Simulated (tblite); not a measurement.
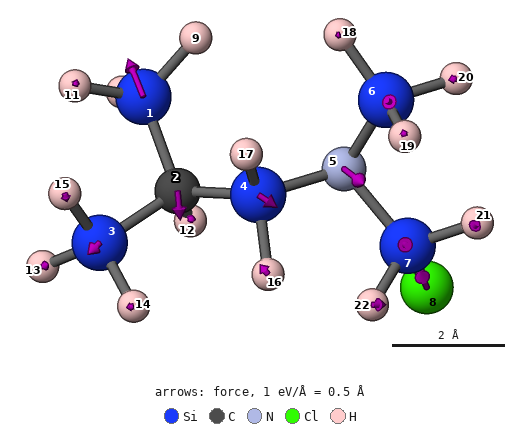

Starting geometry of CH₁₄ClNSi₅ with the computed forces as purple arrows. Style: ball-and-stick. Shown face on.

The calculation used tblite, GFN2-xTB geometry optimisation, gas phase. 

Q: Is this structure relaxed? If not, where do the atoms go?

A: It isn't relaxed: the largest force vector, on the N atom, is 1.87 eV/Å. The final displacements have little in common with the starting forces (cosine between the two patterns 0.25). After 148 geometry steps the energy has fallen by 1.283 eV. The atom that moves furthest after the best rigid fit is an H atom (1.63 Å). Largest moves by element: H 1.63 Å, Cl 1.61 Å, N 0.87 Å, Si 0.70 Å, C 0.41 Å. Some distances before and after: Cl–Si 2.083 → 2.007 Å, C–Si 1.833 → 1.905 Å, N–Si 1.797 → 1.727 Å, C–Si 1.854 → 1.894 Å. Among the angles between lasting bonds that change: Si–N–Si 104.7° → 119.5°, Si–N–Si 107.2° → 121.7°, Si–N–Si 110.1° → 118.6°. Among other motions, groups turn about C–Si by about 50°. Cost: 1.9 s on 1 thread of AMD EPYC 9R45 96-Core Processor, on a shared host.
